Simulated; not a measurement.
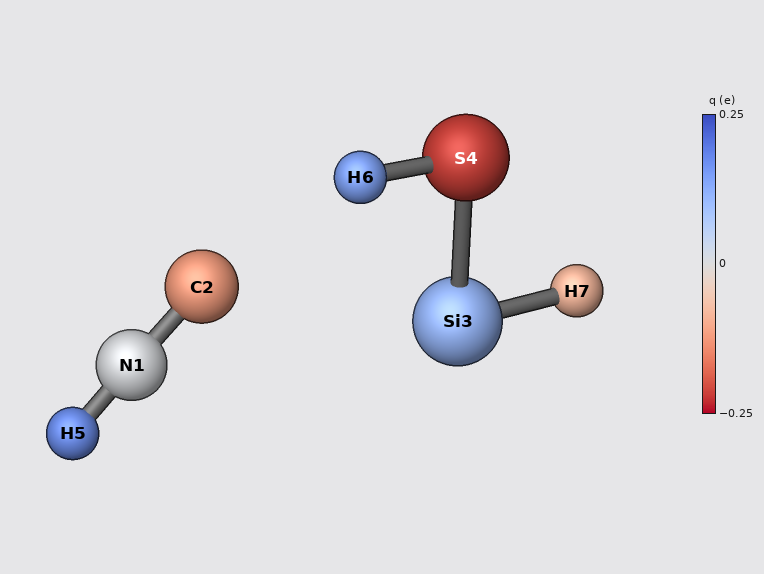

Atoms are coloured by their Mulliken charges. Computed geometry: PBE-D4/def2-SVP optimisation. No frequency run is at hand to confirm it as a minimum. Method: RKS PBE-D4/def2-SVP.

> Which atom carries the highest charge (most positive or least negative)?

H5 (0.16 e).

> And the lowest?

S4 (−0.21 e).

Give the Mulliken charges atom by atom.

```csv
atom,value (e)
N1,0.00
C2,−0.12
Si3,0.11
S4,−0.21
H5,0.16
H6,0.14
H7,−0.08
```

Mulliken values depend strongly on the basis set and can even reverse the polarity of a bond.

Time and hardware: the run behind this (7 atoms in its input) needed 45 s of wall time on 2 threads of Arm Neoverse V1. The host was shared, so the time is rough. The program was a development build.
